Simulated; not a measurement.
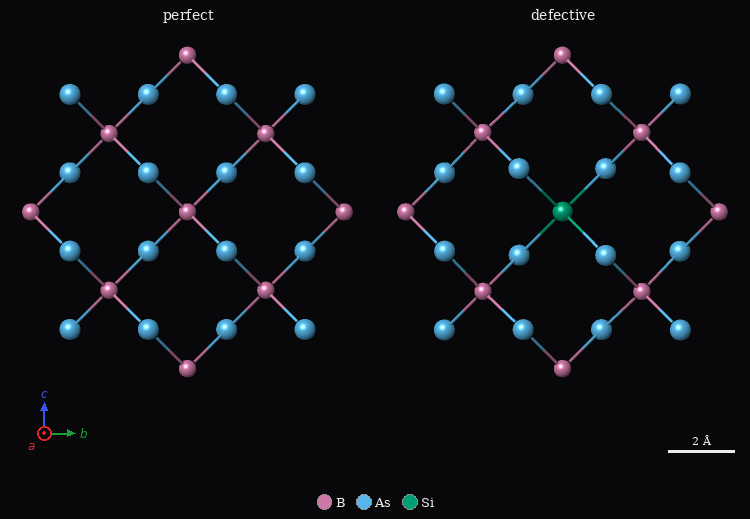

Left: perfect BAs. Right: the same region with one point defect, after relaxing the atoms in a supercell of 64 sites. Style: ball-and-stick. Shown: the atoms within 6.0 Å of one point, in a slice 3.4 Å thick across the line of sight, along the a axis.

Computed with DFT, PBEsol, PAW, plane waves. (plane-wave cutoff 420 eV; k-point mesh 1 × 1 × 1; mesh shifted by (0.25, 0.25, 0.25); collinear spin) Fermi-Dirac smearing of 0.01 eV. The axes drawn are those of the host's conventional cell.

Which defect is it?

A boron atom is replaced by silicon.

The charge state of the cell is 0.

What does the relaxation do around it?

In the host the B atom has 4 As at 2.06 Å; the Si atom ends with 4 As at 2.28 to 2.29 Å. Of the host's atoms, an arsenic atom moves furthest from its site, by 0.22 Å. The cell's net moment is 0.99 μB.

Timing: the PBEsol relaxation behind this (64 atoms in its input) took 3.7 s of wall time on one NVIDIA GB200 GPU, with 8 threads of Arm Neoverse V2. The machine was shared, and the program was a development build.
